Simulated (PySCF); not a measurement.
# C6H13PSe: what the fields show

```xyz
21

C     2.5582    2.1128   -0.8378
C     1.7234    1.0755   -0.8972
P     0.6902    0.5967    0.5175
C     1.0066   -1.1911    0.6923
Se    1.0540    1.6955    2.2762
C    -1.0569    0.7525   -0.0878
C    -1.2996    0.1008   -1.4438
C    -2.0315    0.2649    0.9769
H     3.1819    2.3924   -1.6921
H     2.6340    2.7030    0.0839
H     1.6429    0.4644   -1.8041
H     0.8013   -1.7383   -0.2403
H     2.0614   -1.3169    0.9740
H     0.3786   -1.5826    1.5041
H    -1.1582    1.8480   -0.1837
H    -2.3452    0.2625   -1.7502
H    -1.1399   -0.9889   -1.4090
H    -0.6593    0.5197   -2.2332
H    -3.0627    0.5228    0.6894
H    -1.9860   -0.8300    1.0929
H    -1.8150    0.7269    1.9512
```

Geometry: PBE0-D3(BJ)/def2-SVP.

All numbers below come from PySCF, CAM-B3LYP/def2-SVPD, SCF density, gas phase.

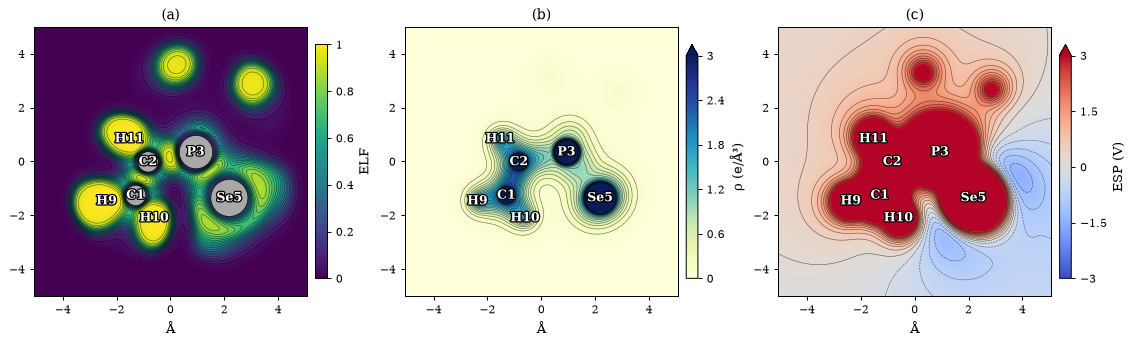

Figure 1. (a) electron localisation function; (b) total electron density; (c) molecular electrostatic potential on the plane of atoms C2, P3 and Se5. Grey discs cover the atomic cores in the ELF map.

Question: Describe what can be read from this map.

Answer:
- The plane passes through C, P, Se and H nuclei.
- C–C (1.33 Å): the density is about 2.3 e/Å³ at the midpoint; the ELF peaks at about 0.95 between the atoms: a short, multiple covalent bond.
- C–P (1.82 Å): ρ at the midpoint is about 1.2 e/Å³; the ELF peaks at about 0.95 between the atoms; a shared electron pair.
- P–Se (2.11 Å): ρ is about 0.95 e/Å³ halfway; the ELF peaks at about 0.90 between the atoms, as expected for a covalent bond.
- C–H (1.09 Å): the density is about 2 e/Å³ at the midpoint; the ELF climbs to about 1 towards the hydrogen, as it does in any bond to H: an ordinary covalent bond to hydrogen.
- The ELF also peaks beside Se5, away from the bonds: lone-pair regions.
- In this plane, outside the dense part of the molecule, the potential is most negative (−1.5 V) near Se5.

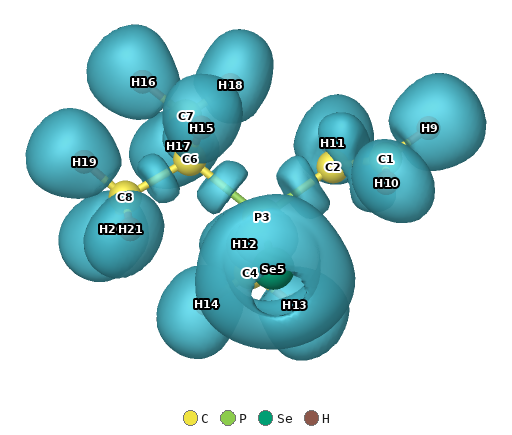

Figure 2. Isosurface of the electron localisation function at 0.75 (cyan), seen across its widest extent. Core shells and regions of very low density are left out.

Question: Describe the localisation domains.

Answer: The surface consists of three regions between bonded C–C atoms (shared pairs), three regions between bonded C–P atoms (shared pairs), one region between bonded P–Se atoms (shared pairs), 13 regions around hydrogen nuclei and one ring or bowl of non-bonding electrons around Se.

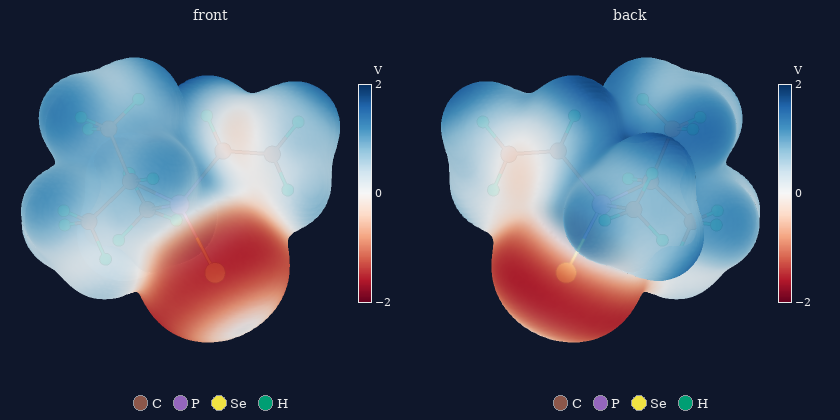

Figure 3. The electrostatic potential painted on the density surface at 0.004 e/bohr³, seen from the front and from behind; the colour scale runs from red (negative) to blue (positive).

Question: Describe the electrostatic potential map.

Answer: The most negative region (about −1.6 V, or −37 kcal/mol for a unit charge) lies over Se5, the most positive (about +1.7 V, or +39 kcal/mol for a unit charge) over the C, H and P atoms.

Run time: the TDDFT CAM-B3LYP/def2-SVPD run behind this (21 atoms in its input) took 6.8 min on one thread of Arm Neoverse V1, with a peak memory of 1.4 GiB. The host was shared, so the time is rough.
